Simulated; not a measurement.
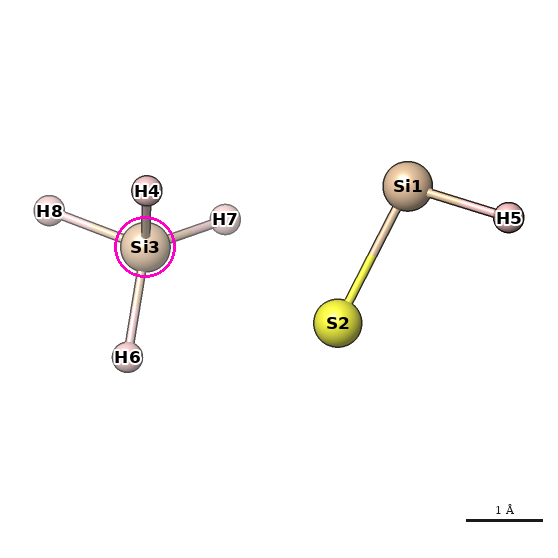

Orthographic view. Distant atoms are faded towards the background colour. State: charge −1, singlet. The geometry was computed by an optimisation with PBE0-D4/def2-TZVPD. No frequency run is at hand to confirm it as a minimum.

**Which atoms are bonded to the circled atom?**

The circled atom is Si3; it is bonded to H4, H6, H7, H8.

**Which two atoms are farthest apart in space?**

H5 and H8, 6.75 Å.

**Which atom is nearest the viewer?**

H5, 1.6 Å in front of the mean position.

**Of Si3 and H4, which is nearer the viewer?**

H4; the bond to Si3 points away from the viewer, so it looks shorter than its 1.48 Å.

Run time: the PBE0-D4/def2-TZVPD run behind this (8 atoms in its input) took 24 s of wall time on 2 threads of Intel Xeon 6975P-C. The host was shared, and the program was a development build.
